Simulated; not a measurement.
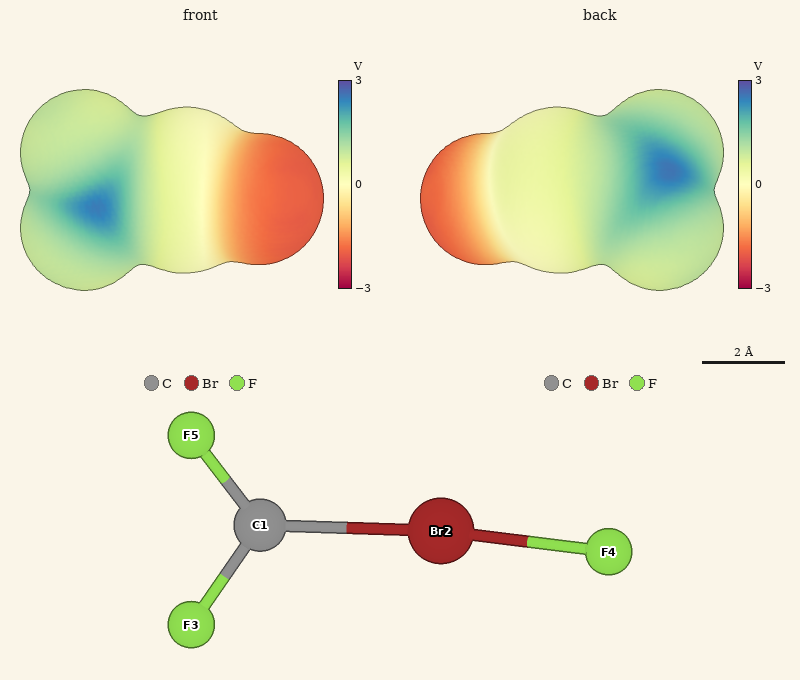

The picture shows: CBrF3. The molecular electrostatic potential painted on the density surface at 0.002 e/bohr³, seen from the front and from behind; the colour scale runs from red (negative) to blue (positive). The bare structure is drawn below in the same view.

Geometry: PBE0-D3(BJ)/def2-SVP.

All numbers below come from isolated molecule in a Gaussian basis; Kohn-Sham density functional theory, functional PBE0.

```yaml
atoms:
  - { symbol: C, position_ang: [0.3630, 0.2912, -0.5934] }
  - { symbol: Br, position_ang: [-0.6529, 0.0613, 1.0127] }
  - { symbol: F, position_ang: [0.8893, -0.6858, -1.2382] }
  - { symbol: F, position_ang: [-2.0355, -0.3226, 2.2640] }
  - { symbol: F, position_ang: [0.2058, 1.2866, -1.3883] }
```

Which sites attract a positive test charge, and which a negative one?

A positive charge is drawn to the negative regions and a negative charge to the positive ones. The most negative region (about −2.0 V) lies over F4, the most positive (about +2.5 V) over C1.

Time and hardware: the run behind this (5 atoms in its input) took 37 s (wall time) on one thread of AMD EPYC (Zen 3). Command: `dft run input.yaml --threads 1 --pin off --max-ram 2610MiB --events-out events.jsonl --progress --plain --runs-dir runs`. The host was shared with other jobs. The program was a development build.
